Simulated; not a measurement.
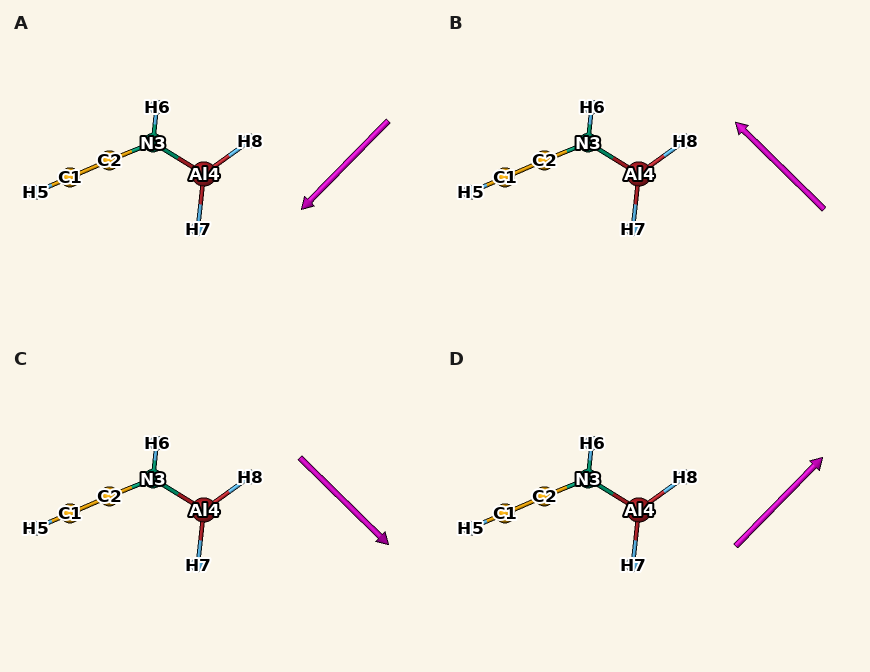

The same molecule four times, each with an arrow. Computed geometry: PBE-D4/def2-SVP optimisation. No frequency run is at hand to confirm it as a minimum. Properties computed with RKS PBE-D4/def2-SVP.

Which arrow points along the dipole moment, from the negative to the positive end?

Answer. D. The dipole moment is 1.29 D; it points from the side of H5 to the side of H8 (the outermost atoms at the two ends).

Timing: the run behind this (8 atoms in its input) needed 6 s (wall time) on 2 threads of Arm Neoverse V2. The host was shared, so the time is rough. The program was a development build.
